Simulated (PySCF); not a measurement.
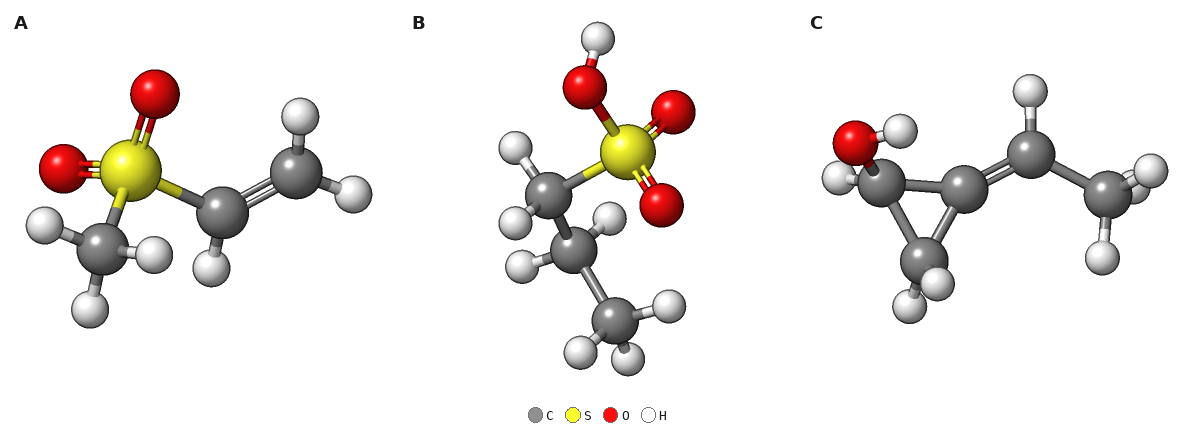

Simulated data, not a measurement (program: PySCF).

```xyz
15
charge 0, multiplicity 1
C    -1.7857    0.5970   -0.0698
C    -0.9921   -0.6952    0.0446
C     0.4234   -0.6328   -0.5129
S     1.4667    0.4591    0.4417
O     1.1717    1.8353    0.1091
O     1.4930   -0.0051    1.8208
O     2.9266    0.1189   -0.1955
H    -1.8404    0.9417   -1.1143
H    -1.3306    1.4071    0.5171
H    -2.8137    0.4492    0.2913
H    -1.5080   -1.5064   -0.4949
H    -0.9315   -1.0163    1.0974
H     0.4657   -0.2558   -1.5459
H     0.9209   -1.6122   -0.4689
H     3.4218   -0.3596    0.4872
```

> Which picture belongs to the input above?

B. The file holds C3H8O3S, `CCCS(=O)(=O)O`.

Cost: 3 timed runs behind this (inputs of 12 to 15 atoms) took 20 to 88 s of wall time each, on one thread (processor not recorded).
